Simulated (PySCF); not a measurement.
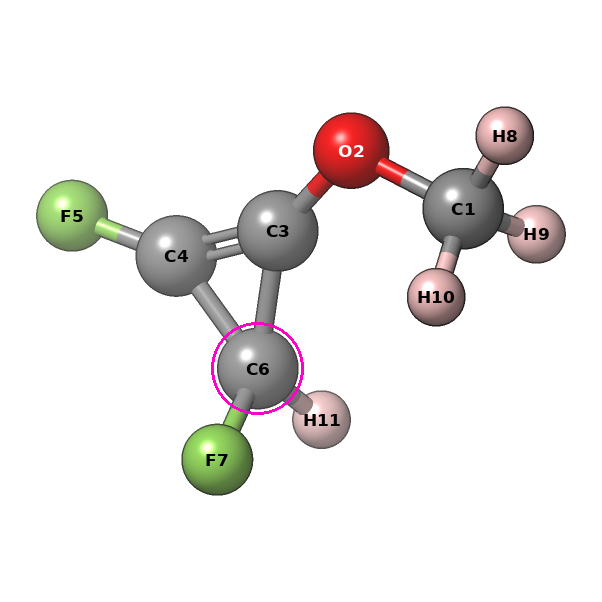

Depth is shown by fading: the farther an atom, the more it takes the colour of the background. Circles mark the stereogenic atoms. Computed geometry: PBE0-D3(BJ)/def2-SVP optimisation. No frequency run is at hand to confirm it as a minimum.

Q: What are the Cahn–Ingold–Prelog descriptors?

A: C6: R (priorities F7 > C4 > C3 > H11).

Q: Write the isomeric SMILES.

A: COC1=C(F)[C@@H]1F

Run time: the PBE0-D3(BJ)/def2-SVP geometry optimisation behind this (11 atoms in its input) needed 42 s of wall time on one thread of Arm Neoverse V1, with a peak memory of 0.5 GiB. The host was shared with other jobs.
